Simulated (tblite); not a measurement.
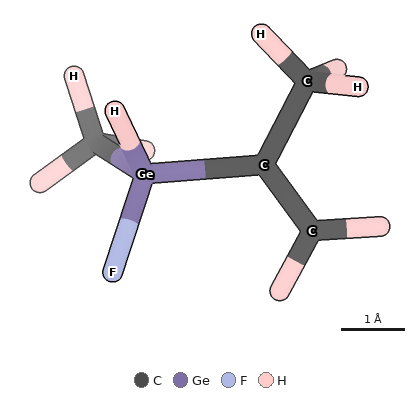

The input geometry (stick view, seen at a tilt). Sticks mark near contacts. Bond lengths as drawn: C–C 1.32 to 1.51 Å, C–Ge 1.92 Å, C–H 1.08 to 1.12 Å, F–Ge 1.75 Å and Ge–H 1.57 Å.

## Geometry relaxation, with input and output: C₄H₉FGe (part 1 of 2)

C₄H₉FGe, computed with GFN2-xTB geometry optimisation, gas phase (tblite 0.8.0).

It belongs to a series of runs on one base structure; here: constitutional isomer.

### The program's output
```
step      E/eV     max force
  0    -538.72177    1.650
  1    -538.87351    0.999
  2    -538.94167    0.522
  3    -538.96827    0.454
  4    -539.02041    0.453
  5    -539.03646    0.411
  6    -539.04825    0.374
  7    -539.05682    0.232
  8    -539.06278    0.270
  9    -539.06785    0.266
 10    -539.07241    0.193
 11    -539.07558    0.150
 12    -539.07824    0.170
 13    -539.08058    0.181
 14    -539.08264    0.142
 15    -539.08412    0.087
 16    -539.08503    0.089
 17    -539.08590    0.105
 18    -539.08721    0.144
 19    -539.08889    0.146
 20    -539.09055    0.129
 21    -539.09188    0.084
 22    -539.09295    0.103
 23    -539.09401    0.105
 24    -539.09515    0.108
 25    -539.09616    0.079
 26    -539.09703    0.075
 27    -539.09799    0.109
 28    -539.09911    0.121
 29    -539.10027    0.101
 30    -539.10136    0.091
 31    -539.10245    0.121
 32    -539.10368    0.146
 33    -539.10505    0.127
 34    -539.10631    0.080
 35    -539.10732    0.086
 36    -539.10819    0.109
 37    -539.10902    0.125
 38    -539.10969    0.086
 39    -539.11012    0.042
 40    -539.11044    0.047
 41    -539.11083    0.080
 42    -539.11132    0.095
 43    -539.11177    0.067
 44    -539.11209    0.040
 45    -539.11233    0.040
 46    -539.11262    0.071
 47    -539.11303    0.093
 48    -539.11360    0.090
 49    -539.11432    0.077
 50    -539.11513    0.072
 51    -539.11603    0.084
 52    -539.11703    0.097
 53    -539.11819    0.087
 54    -539.11940    0.093
 55    -539.11997    0.096
 56    -539.12090    0.101
 57    -539.12161    0.092
 58    -539.12404    0.099
 59    -539.12512    0.110
 60    -539.12707    0.116
 61    -539.12841    0.107
 62    -539.13025    0.110
 63    -539.13162    0.205
 64    -539.13382    0.193
 65    -539.13552    0.087
 66    -539.13707    0.075
 67    -539.13779    0.083
 68    -539.13919    0.101
 69    -539.14030    0.069
 70    -539.14108    0.072
 71    -539.14178    0.071
 72    -539.14244    0.067
 73    -539.14376    0.065
 74    -539.14462    0.068
 75    -539.14604    0.071
 76    -539.14709    0.088
 77    -539.14756    0.113
 78    -539.14861    0.106
 79    -539.14945    0.087
 80    -539.15164    0.096
 81    -539.15301    0.085
 82    -539.15476    0.117
 83    -539.15638    0.091
 84    -539.15793    0.074
 85    -539.15851    0.039
 86    -539.15870    0.038
 87    -539.15881    0.023
 88    -539.15888    0.019
 89    -539.15893    0.015
 90    -539.15896    0.016
 91    -539.15898    0.016
 92    -539.15900    0.014
 93    -539.15904    0.016
 94    -539.15908    0.014
 95    -539.15912    0.009
```

### Trajectory as extended XYZ (Å, eV, eV/Å), 32 of the 96 frames kept, from step=0 to step=95
```
15
Properties=species:S:1:pos:R:3:forces:R:3 step=0 energy=-538.72177
C    -1.4251    1.2830   -0.6139    0.4410   0.8920   0.1740
C    -0.8581    0.2156   -0.0738   -1.3360  -0.0350  -0.5590
C    -1.5422   -1.1076   -0.3120   -0.0170   0.4100  -0.7470
Ge    0.7553    0.3376    0.9634   -0.3580  -1.0370   1.2330
C     2.2545   -0.2402   -0.0942    1.3320  -0.0820  -0.5440
F     0.9813    1.9262    1.6696    0.0360   0.0180  -0.1070
H    -2.3428    1.2301   -1.2037    0.4560   0.2410   0.2200
H    -0.9161    2.2381   -0.4221   -0.6770  -0.2230  -0.4020
H    -2.6173   -0.9834   -0.0778    0.6830  -0.4620   0.1040
H    -1.0330   -1.8756    0.2526   -0.3290  -0.3150   0.0980
H    -1.4769   -1.3307   -1.4032   -0.0050  -0.0770   0.7750
H     0.6042   -0.6422    2.1812    0.0360   0.5130  -0.1430
H     3.1526    0.3879    0.1518   -0.7090  -0.6600  -0.5360
H     2.5076   -1.3092    0.1235   -0.2200   0.9750  -0.3380
H     1.9515   -0.1217   -1.1633    0.6690  -0.1570   0.7730
15
Properties=species:S:1:pos:R:3:forces:R:3 step=3 energy=-538.96827
C    -1.4196    1.3113   -0.6128   -0.0530   0.1150  -0.0150
C    -0.9005    0.2222   -0.0853    0.1550   0.0360   0.2550
C    -1.5403   -1.1015   -0.3279    0.0210  -0.0340   0.0900
Ge    0.7379    0.2862    1.0012   -0.1060  -0.1020  -0.2430
C     2.2846   -0.2398   -0.1047   -0.3190   0.1300   0.2730
F     0.9824    1.9213    1.6630   -0.0180  -0.2640  -0.1100
H    -2.3213    1.2495   -1.1965   -0.0610   0.2800  -0.1620
H    -0.9419    2.2508   -0.4394   -0.1020   0.4340  -0.0870
H    -2.5911   -1.0114   -0.0710   -0.1000  -0.3030   0.1010
H    -1.0559   -1.8840    0.2516   -0.1410  -0.0740   0.0120
H    -1.4760   -1.3406   -1.3828    0.0370  -0.1820  -0.1510
H     0.6051   -0.6204    2.1875   -0.0260   0.0030   0.4500
H     3.1405    0.3683    0.1267    0.3210   0.1250  -0.1050
H     2.5042   -1.2756    0.1064    0.1550  -0.1780  -0.0940
H     1.9875   -0.1282   -1.1379    0.2370   0.0150  -0.2120
15
Properties=species:S:1:pos:R:3:forces:R:3 step=6 energy=-539.04825
C    -1.4195    1.3393   -0.6099   -0.0480   0.0030   0.0130
C    -0.9179    0.2385   -0.0700   -0.1480   0.0210  -0.1350
C    -1.5409   -1.1033   -0.3288   -0.1300  -0.0450   0.0230
Ge    0.7163    0.2460    1.0020    0.1280   0.0890   0.0770
C     2.2797   -0.2288   -0.0894    0.2760  -0.1340  -0.2140
F     0.9801    1.8797    1.6426   -0.0150  -0.1390  -0.0630
H    -2.3144    1.2987   -1.2135    0.0080   0.0910  -0.0700
H    -0.9728    2.3100   -0.4603   -0.0270  -0.0610   0.0600
H    -2.5910   -1.0676   -0.0555   -0.1640  -0.0350  -0.0590
H    -1.0830   -1.8993    0.2543    0.1550   0.0470   0.0360
H    -1.4704   -1.3678   -1.3850    0.0080   0.0430   0.0680
H     0.6022   -0.6044    2.2506   -0.0070   0.0590   0.1230
H     3.1660    0.3692    0.1010   -0.0760   0.0260   0.1530
H     2.5221   -1.2731    0.0844    0.0920  -0.0340   0.0280
H     2.0392   -0.1289   -1.1445   -0.0510   0.0690  -0.0390
15
Properties=species:S:1:pos:R:3:forces:R:3 step=9 energy=-539.06785
C    -1.4279    1.3472   -0.6101   -0.0190  -0.0740  -0.0020
C    -0.9325    0.2402   -0.0753   -0.0420   0.0030   0.0280
C    -1.5547   -1.1080   -0.3243   -0.0080   0.0260   0.0260
Ge    0.7241    0.2413    1.0019   -0.0500  -0.2440  -0.0940
C     2.3006   -0.2390   -0.1040   -0.0750  -0.0030   0.0550
F     0.9791    1.8579    1.6319    0.0460   0.1160   0.0170
H    -2.3142    1.3216   -1.2273   -0.0220   0.0370  -0.0280
H    -0.9816    2.3172   -0.4564    0.0240  -0.0720   0.0740
H    -2.6112   -1.0855   -0.0593    0.0140  -0.0310  -0.0520
H    -1.0718   -1.8946    0.2587    0.0020   0.1230  -0.0040
H    -1.4689   -1.3698   -1.3794   -0.0370   0.0070   0.0350
H     0.6009   -0.5931    2.2803    0.0180   0.1230  -0.0650
H     3.1675    0.3748    0.1141   -0.0070   0.0010   0.0710
H     2.5404   -1.2811    0.0814    0.1150  -0.0160  -0.0640
H     2.0458   -0.1210   -1.1541    0.0410   0.0030   0.0020
15
Properties=species:S:1:pos:R:3:forces:R:3 step=12 energy=-539.07824
C    -1.4362    1.3478   -0.6113    0.0000   0.0150   0.0010
C    -0.9481    0.2399   -0.0747    0.0110   0.0010   0.0410
C    -1.5651   -1.1073   -0.3206    0.0130   0.0030  -0.0380
Ge    0.7216    0.2147    0.9923   -0.0710   0.1500  -0.0350
C     2.3084   -0.2470   -0.1074   -0.0400  -0.0030   0.0590
F     0.9839    1.8527    1.6239    0.0240  -0.0800  -0.0810
H    -2.3161    1.3414   -1.2391   -0.0180  -0.0230   0.0220
H    -0.9846    2.3122   -0.4443    0.0490  -0.0290   0.0560
H    -2.6233   -1.1020   -0.0673   -0.0010  -0.0020   0.0160
H    -1.0646   -1.8780    0.2630   -0.0370  -0.0090   0.0520
H    -1.4727   -1.3710   -1.3721   -0.0190  -0.0220  -0.0630
H     0.6023   -0.5702    2.2929    0.0080   0.0200  -0.0300
H     3.1646    0.3773    0.1316   -0.0610  -0.0120   0.0340
H     2.5679   -1.2867    0.0695    0.0680   0.0080  -0.0800
H     2.0575   -0.1158   -1.1582    0.0730  -0.0160   0.0450
15
Properties=species:S:1:pos:R:3:forces:R:3 step=15 energy=-539.08412
C    -1.4405    1.3477   -0.6109    0.0000   0.0350   0.0290
C    -0.9571    0.2396   -0.0713   -0.0410  -0.0190  -0.0740
C    -1.5692   -1.1072   -0.3228   -0.0220  -0.0440  -0.0100
Ge    0.7121    0.2153    0.9825    0.0440   0.0230   0.0460
C     2.3060   -0.2522   -0.1013    0.0440  -0.0170  -0.0310
F     0.9910    1.8445    1.6092    0.0240   0.0100  -0.0750
H    -2.3195    1.3476   -1.2412    0.0150  -0.0060   0.0450
H    -0.9783    2.3035   -0.4287    0.0080   0.0310   0.0090
H    -2.6282   -1.1093   -0.0706    0.0050   0.0180   0.0140
H    -1.0663   -1.8684    0.2712   -0.0440  -0.0570  -0.0020
H    -1.4777   -1.3737   -1.3753    0.0130  -0.0140   0.0040
H     0.6044   -0.5537    2.2910   -0.0140  -0.0100  -0.0180
H     3.1541    0.3778    0.1481   -0.0360   0.0330   0.0570
H     2.5919   -1.2887    0.0526   -0.0220  -0.0020   0.0120
H     2.0729   -0.1149   -1.1543    0.0250   0.0180  -0.0050
15
Properties=species:S:1:pos:R:3:forces:R:3 step=18 energy=-539.08721
C    -1.4428    1.3521   -0.6061    0.0120  -0.0450   0.0210
C    -0.9639    0.2366   -0.0775    0.0940  -0.0080   0.0460
C    -1.5742   -1.1127   -0.3252    0.0050   0.0280   0.0140
Ge    0.7117    0.2168    0.9802   -0.0170  -0.1100  -0.0920
C     2.3100   -0.2561   -0.1013   -0.0200   0.0320   0.0180
F     0.9990    1.8426    1.5893    0.0320   0.0930  -0.0360
H    -2.3202    1.3521   -1.2363   -0.0270   0.0390   0.0180
H    -0.9744    2.3049   -0.4194   -0.0160  -0.0030  -0.0020
H    -2.6318   -1.1115   -0.0701   -0.0260   0.0110  -0.0160
H    -1.0745   -1.8726    0.2749   -0.0330  -0.0220  -0.0350
H    -1.4784   -1.3787   -1.3771   -0.0070  -0.0360   0.0110
H     0.6030   -0.5470    2.2900   -0.0130  -0.0150   0.0090
H     3.1445    0.3836    0.1655    0.0200   0.0160   0.0350
H     2.6018   -1.2910    0.0456   -0.0190  -0.0080   0.0350
H     2.0859   -0.1112   -1.1543    0.0160   0.0280  -0.0260
15
Properties=species:S:1:pos:R:3:forces:R:3 step=21 energy=-539.09188
C    -1.4443    1.3531   -0.5945    0.0070  -0.0460  -0.0200
C    -0.9638    0.2294   -0.0838    0.0250  -0.0080   0.0580
C    -1.5823   -1.1186   -0.3278    0.0020   0.0340   0.0070
Ge    0.7107    0.2061    0.9660    0.0090   0.0320  -0.0110
C     2.3159   -0.2583   -0.1001    0.0010   0.0280   0.0120
F     1.0178    1.8530    1.5465   -0.0150  -0.0540  -0.0630
H    -2.3247    1.3642   -1.2215   -0.0210   0.0320   0.0390
H    -0.9701    2.3043   -0.4036   -0.0290  -0.0680  -0.0060
H    -2.6403   -1.1109   -0.0724   -0.0200   0.0290  -0.0560
H    -1.0948   -1.8846    0.2753    0.0050   0.0200  -0.0200
H    -1.4813   -1.3926   -1.3777   -0.0350  -0.0120   0.0170
H     0.5983   -0.5385    2.2864   -0.0040  -0.0070   0.0160
H     3.1295    0.3948    0.2014    0.0490  -0.0540  -0.0250
H     2.6137   -1.2936    0.0402   -0.0050   0.0480   0.0310
H     2.1113   -0.0999   -1.1563    0.0300   0.0270   0.0210
15
Properties=species:S:1:pos:R:3:forces:R:3 step=25 energy=-539.09616
C    -1.4451    1.3448   -0.5878   -0.0260   0.0270   0.0240
C    -0.9629    0.2206   -0.0811   -0.0550  -0.0110  -0.0560
C    -1.5907   -1.1201   -0.3287   -0.0290  -0.0470  -0.0140
Ge    0.7133    0.2014    0.9558   -0.0060  -0.0260   0.0260
C     2.3229   -0.2539   -0.0965    0.0460   0.0040   0.0100
F     1.0292    1.8519    1.4971   -0.0270   0.0250   0.0000
H    -2.3344    1.3784   -1.1999   -0.0300  -0.0530   0.0130
H    -0.9703    2.2913   -0.3911    0.0430   0.0290   0.0070
H    -2.6516   -1.1022   -0.0871   -0.0140   0.0180  -0.0020
H    -1.1107   -1.8903    0.2729   -0.0130  -0.0050   0.0390
H    -1.4909   -1.4046   -1.3753    0.0070   0.0330  -0.0320
H     0.5940   -0.5319    2.2849    0.0160   0.0200  -0.0100
H     3.1318    0.3933    0.2258    0.0770  -0.0050  -0.0170
H     2.6220   -1.2871    0.0433   -0.0020  -0.0210   0.0000
H     2.1388   -0.0837   -1.1541    0.0140   0.0120   0.0130
15
Properties=species:S:1:pos:R:3:forces:R:3 step=28 energy=-539.09911
C    -1.4511    1.3438   -0.5783   -0.0150  -0.0080   0.0270
C    -0.9712    0.2115   -0.0869    0.0750   0.0150   0.0240
C    -1.6028   -1.1281   -0.3323    0.0000   0.0520  -0.0100
Ge    0.7141    0.1949    0.9496   -0.0130  -0.0130  -0.1200
C     2.3375   -0.2501   -0.0915    0.0210  -0.0080   0.0240
F     1.0330    1.8527    1.4553   -0.0430   0.0660   0.0480
H    -2.3474    1.3826   -1.1800   -0.0220  -0.0180   0.0080
H    -0.9642    2.2853   -0.3795   -0.0020  -0.0140  -0.0110
H    -2.6647   -1.0944   -0.0996   -0.0310  -0.0350   0.0110
H    -1.1272   -1.8955    0.2779   -0.0610   0.0090  -0.0050
H    -1.4976   -1.4098   -1.3790    0.0140  -0.0080  -0.0180
H     0.5935   -0.5221    2.2847    0.0210   0.0090   0.0230
H     3.1473    0.3906    0.2432    0.0420  -0.0060   0.0020
H     2.6304   -1.2852    0.0442    0.0090  -0.0340  -0.0230
H     2.1660   -0.0681   -1.1495    0.0040  -0.0040   0.0200
15
Properties=species:S:1:pos:R:3:forces:R:3 step=31 energy=-539.10245
C    -1.4590    1.3406   -0.5661    0.0140  -0.0140  -0.0120
C    -0.9713    0.2045   -0.0918    0.0030   0.0020   0.0040
C    -1.6146   -1.1294   -0.3376   -0.0060   0.0260   0.0010
Ge    0.7167    0.1905    0.9336    0.0780   0.0780   0.0490
C     2.3564   -0.2467   -0.0835    0.0230  -0.0290  -0.0240
F     1.0247    1.8635    1.4271   -0.0660  -0.0230   0.0230
H    -2.3638    1.3779   -1.1568    0.0140   0.0230   0.0380
H    -0.9578    2.2762   -0.3728   -0.0570  -0.0040  -0.0250
H    -2.6791   -1.0875   -0.1119    0.0130  -0.0210  -0.0150
H    -1.1517   -1.8981    0.2817   -0.0580   0.0060  -0.0400
H    -1.5020   -1.4122   -1.3849    0.0070  -0.0200   0.0430
H     0.5976   -0.5126    2.2830    0.0190   0.0340  -0.0400
H     3.1747    0.3832    0.2541   -0.0260  -0.0260   0.0330
H     2.6353   -1.2874    0.0444    0.0220  -0.0140  -0.0290
H     2.1894   -0.0544   -1.1403    0.0220  -0.0160  -0.0060
15
Properties=species:S:1:pos:R:3:forces:R:3 step=34 energy=-539.10631
C    -1.4669    1.3349   -0.5513    0.0220   0.0050  -0.0200
C    -0.9702    0.1954   -0.0960   -0.0410  -0.0090  -0.0070
C    -1.6317   -1.1280   -0.3439    0.0000  -0.0660   0.0210
Ge    0.7298    0.1935    0.9160   -0.0040  -0.0130   0.0640
C     2.3835   -0.2487   -0.0770   -0.0150  -0.0070  -0.0290
F     1.0077    1.8743    1.3881   -0.0340   0.0030   0.0250
H    -2.3832    1.3812   -1.1214   -0.0130   0.0040   0.0210
H    -0.9594    2.2660   -0.3645   -0.0240   0.0660  -0.0100
H    -2.6983   -1.0846   -0.1300   -0.0020   0.0700  -0.0390
H    -1.1943   -1.9025    0.2815    0.0410  -0.0500   0.0350
H    -1.5069   -1.4225   -1.3857    0.0040   0.0040   0.0020
H     0.6055   -0.4909    2.2757    0.0260   0.0360  -0.0440
H     3.1993    0.3723    0.2824   -0.0180  -0.0380   0.0260
H     2.6515   -1.2940    0.0359    0.0160   0.0010  -0.0080
H     2.2292   -0.0384   -1.1316    0.0420  -0.0070  -0.0370
15
Properties=species:S:1:pos:R:3:forces:R:3 step=37 energy=-539.10902
C    -1.4705    1.3325   -0.5431   -0.0170   0.0050   0.0100
C    -0.9743    0.1877   -0.0986    0.0300   0.0050   0.0150
C    -1.6438   -1.1341   -0.3456    0.0260   0.0160   0.0110
Ge    0.7368    0.1933    0.9072   -0.0540  -0.0220  -0.1110
C     2.4007   -0.2514   -0.0757   -0.0270   0.0020   0.0000
F     0.9919    1.8810    1.3610   -0.0050   0.0130   0.0280
H    -2.3985    1.3863   -1.0934   -0.0110  -0.0140  -0.0040
H    -0.9648    2.2667   -0.3592   -0.0090  -0.0050  -0.0040
H    -2.7129   -1.0747   -0.1485    0.0050   0.0440  -0.0180
H    -1.2203   -1.9121    0.2864    0.0200  -0.0070   0.0260
H    -1.5100   -1.4311   -1.3856    0.0150  -0.0090   0.0000
H     0.6147   -0.4697    2.2681    0.0250  -0.0150   0.0510
H     3.2131    0.3593    0.3080   -0.0090  -0.0170   0.0110
H     2.6670   -1.2984    0.0273   -0.0200   0.0000   0.0020
H     2.2664   -0.0273   -1.1304    0.0300   0.0050  -0.0180
15
Properties=species:S:1:pos:R:3:forces:R:3 step=40 energy=-539.11044
C    -1.4725    1.3314   -0.5410   -0.0280   0.0010   0.0110
C    -0.9728    0.1869   -0.0987   -0.0100   0.0130  -0.0240
C    -1.6433   -1.1346   -0.3443    0.0060   0.0180  -0.0100
Ge    0.7359    0.1941    0.8985    0.0180   0.0080   0.0310
C     2.4026   -0.2527   -0.0773    0.0070   0.0010  -0.0150
F     0.9803    1.8851    1.3652    0.0020  -0.0370  -0.0090
H    -2.4044    1.3824   -1.0849   -0.0120  -0.0120  -0.0100
H    -0.9693    2.2679   -0.3615   -0.0030  -0.0180   0.0020
H    -2.7139   -1.0637   -0.1569    0.0250   0.0010   0.0040
H    -1.2249   -1.9151    0.2906   -0.0190   0.0430   0.0020
H    -1.5074   -1.4327   -1.3844    0.0280  -0.0140   0.0160
H     0.6231   -0.4647    2.2665    0.0170  -0.0070  -0.0020
H     3.2171    0.3502    0.3139   -0.0140   0.0040   0.0110
H     2.6665   -1.3005    0.0252   -0.0420  -0.0070   0.0020
H     2.2785   -0.0260   -1.1328    0.0240   0.0070  -0.0090
15
Properties=species:S:1:pos:R:3:forces:R:3 step=43 energy=-539.11177
C    -1.4816    1.3302   -0.5338    0.0080   0.0010  -0.0190
C    -0.9721    0.1862   -0.1033   -0.0080   0.0050   0.0040
C    -1.6444   -1.1323   -0.3461   -0.0160  -0.0200  -0.0070
Ge    0.7378    0.1940    0.8891    0.0260  -0.0180   0.0590
C     2.4086   -0.2533   -0.0797    0.0010   0.0030   0.0010
F     0.9717    1.8839    1.3545    0.0190   0.0020  -0.0060
H    -2.4165    1.3785   -1.0722   -0.0170   0.0010  -0.0050
H    -0.9735    2.2638   -0.3593   -0.0160   0.0290   0.0080
H    -2.7147   -1.0511   -0.1679   -0.0240  -0.0140  -0.0060
H    -1.2397   -1.9118    0.2970    0.0090   0.0240   0.0340
H    -1.5005   -1.4407   -1.3812    0.0270  -0.0100  -0.0160
H     0.6351   -0.4584    2.2646    0.0080   0.0000  -0.0500
H     3.2197    0.3419    0.3301    0.0030  -0.0060   0.0040
H     2.6607   -1.3041    0.0221   -0.0230  -0.0020  -0.0090
H     2.3051   -0.0186   -1.1359    0.0040   0.0060   0.0090
15
Properties=species:S:1:pos:R:3:forces:R:3 step=46 energy=-539.11262
C    -1.4864    1.3308   -0.5326    0.0110   0.0030  -0.0090
C    -0.9740    0.1869   -0.1048    0.0030  -0.0040   0.0110
C    -1.6466   -1.1325   -0.3476    0.0050   0.0090   0.0100
Ge    0.7402    0.1914    0.8880   -0.0220   0.0230  -0.0640
C     2.4118   -0.2539   -0.0809   -0.0060  -0.0010   0.0160
F     0.9697    1.8814    1.3487    0.0280   0.0220   0.0050
H    -2.4245    1.3779   -1.0674    0.0140   0.0010   0.0070
H    -0.9795    2.2657   -0.3571   -0.0270   0.0090   0.0010
H    -2.7179   -1.0478   -0.1753   -0.0110  -0.0240  -0.0280
H    -1.2461   -1.9056    0.3058    0.0010   0.0060   0.0200
H    -1.4924   -1.4470   -1.3801    0.0120  -0.0050   0.0160
H     0.6433   -0.4548    2.2607   -0.0010  -0.0320   0.0070
H     3.2210    0.3360    0.3398    0.0160  -0.0150   0.0050
H     2.6557   -1.3068    0.0178   -0.0030  -0.0040  -0.0090
H     2.3214   -0.0138   -1.1370   -0.0200   0.0130   0.0130
15
Properties=species:S:1:pos:R:3:forces:R:3 step=49 energy=-539.11432
C    -1.4916    1.3322   -0.5351   -0.0360   0.0140   0.0360
C    -0.9757    0.1904   -0.1054   -0.0390   0.0160  -0.0340
C    -1.6467   -1.1307   -0.3474    0.0250   0.0070   0.0290
Ge    0.7418    0.1939    0.8792   -0.0280   0.0600  -0.0080
C     2.4129   -0.2547   -0.0811    0.0170  -0.0060  -0.0170
F     0.9736    1.8833    1.3495    0.0190  -0.0010  -0.0080
H    -2.4349    1.3726   -1.0613    0.0210   0.0010  -0.0080
H    -0.9983    2.2739   -0.3559    0.0060  -0.0150  -0.0090
H    -2.7230   -1.0478   -0.1944    0.0590  -0.0150  -0.0460
H    -1.2531   -1.8892    0.3281   -0.0300  -0.0190  -0.0200
H    -1.4702   -1.4584   -1.3740   -0.0030   0.0010   0.0770
H     0.6591   -0.4610    2.2490   -0.0230  -0.0260   0.0080
H     3.2259    0.3206    0.3534    0.0110  -0.0370   0.0030
H     2.6376   -1.3128    0.0091    0.0230   0.0010  -0.0070
H     2.3381   -0.0042   -1.1357   -0.0240   0.0190   0.0040
```

The GFN2-xTB geometry optimisation behind this (15 atoms in its input) took 0.44 s of wall time on one thread of Arm Neoverse V2, with a peak memory of 0.18 GiB. The host was shared with other jobs.
